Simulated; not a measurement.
# The potential across four layers of alpha-In₂Se₃ ferroelectric layer

Four layers of alpha-In₂Se₃ ferroelectric layer between vacuum on both sides (PBE-D3(BJ), 12 × 12 k-points in the plane). The curve is the electrostatic potential energy of an electron, averaged over planes parallel to the surface; zero is the Fermi level.

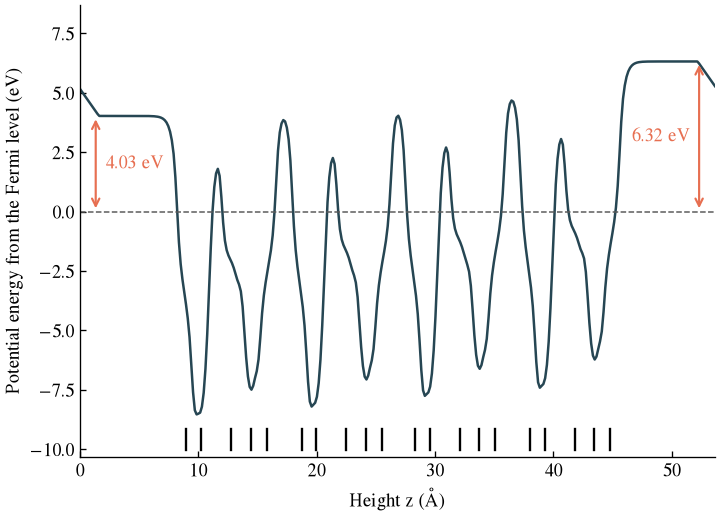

Away from the layers the potential is flat, and its height above the Fermi level is the work function: 6.32 eV on the upper face and 4.03 eV on the lower one. The difference of 2.29 eV is the step that the slab's dipole makes between its two sides. The kink at the cell's edge is the counter-step of the dipole correction. The ticks at the foot mark the 20 atomic layers, 35.8 Å from the first to the last. Near the atoms the curve depends on how their cores are smoothed; only its flat parts count here. Whether such a sheet can be made isn't tested here.

Unless a measurement is named, the values are calculated.

Cost of the run (SCF, bands and DOS, PBE-D3(BJ), In2Se3, 20 atoms, k-mesh 12×12×1, cutoff 420 eV): 11 min of wall time on 4 threads of Arm Neoverse N1, shared host.
